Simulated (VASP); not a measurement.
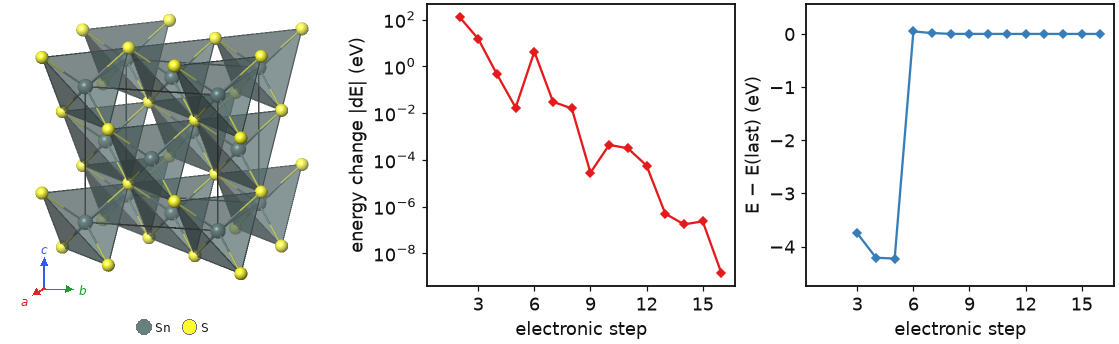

Beside the plot: the structure in its conventional cell.

The plot shows the electronic steps of a calculation: energy change |dE|, free energy less its last value. The first two energies lie far off the scale and aren't drawn.

SnS (2 atoms in the cell), run with VASP.

INCAR
```
ENCUT = 520.000000
SIGMA = 0.010000
EDIFF = 1.00e-07
ALGO = Normal
METAGGA = R2SCAN
PREC = Accurate
IBRION = -1
ISIF = 2
ISMEAR = 0
NBANDS = 17
NELM = 120
NSW = 0
LASPH = .TRUE.
LCHARG = .FALSE.
LWAVE = .FALSE.
LREAL = .FALSE.
```

KPOINTS
```
KPOINTS created by Atomic Simulation Environment
0
Monkhorst-Pack
8 8 8
0 0 0
```

POSCAR
```
Sn S
 1.0000000000000000
     0.0000000000000000    3.3583901554000000    3.3583901554000000
     3.3583901554000000    0.0000000000000000    3.3583901554000000
     3.3583901554000000    3.3583901554000000    0.0000000000000000
 Sn  S
   1   1
Cartesian
  0.0000000000000000  0.0000000000000000  0.0000000000000000
  1.6791950776999998  1.6791950776999998  1.6791950776999998
```

Question: Did the calculation converge?

Answer: Converged, in 16 steps. The energy change falls unevenly and jumps up by a factor of two or more twice on the way down, most sharply at step 6 (by a factor of about 200). The jump at step 6 comes where the charge density, held fixed for the first 5 steps, starts to be updated.

Time and hardware: the VASP run behind this (2 atoms in its input) took 2 min of wall time on one MPI rank of Intel Xeon 6975P-C. Command: `mpirun -np 1 vasp_std`. The host was shared with other jobs.
